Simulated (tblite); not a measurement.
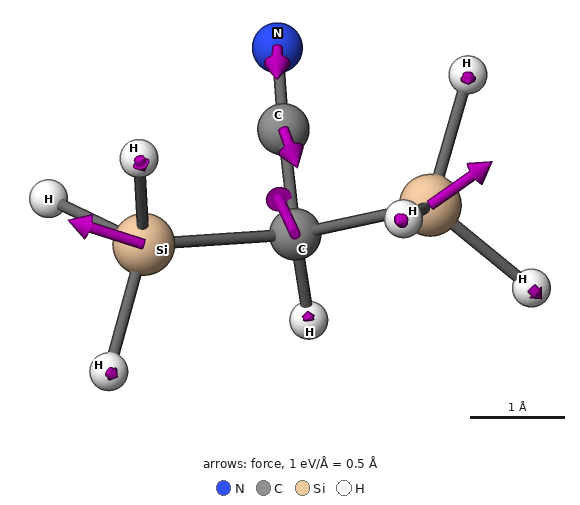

Starting geometry of C2H7NSi2 with the computed forces as purple arrows. A ball-and-stick model, seen from a free direction.

Theory: GFN2-xTB geometry optimisation, gas phase (tblite). 

Is this structure relaxed? If not, where do the atoms go?

It isn't relaxed: the largest force vector, on a C atom, is 2.48 eV/Å. The final displacements have little in common with the starting forces (cosine between the two patterns 0.06). The atom that moves furthest after the best rigid fit is an H atom (1.14 Å). Largest moves by element: H 1.14 Å, N 0.27 Å, Si 0.23 Å, C 0.16 Å. Among the contacts that change: C–Si 1.848 → 1.918 Å, C–C 1.490 → 1.421 Å, H–Si 1.448 → 1.464 Å, H–Si 1.477 → 1.463 Å. Bond angles that change, for instance: C–Si–H 114.4° → 106.8°, C–Si–H 113.3° → 106.9°, H–Si–H 106.0° → 110.7°. Among other motions, groups turn about C–Si by about 50°, C–Si by about 30°. After 111 geometry steps the energy has fallen by 7.51 kcal/mol.

Cost: the GFN2-xTB geometry optimisation behind this (12 atoms in its input) took 0.93 s of wall time on one thread of Arm Neoverse N1, with a peak memory of 0.18 GiB. The host was shared with other jobs, which can slow a run.
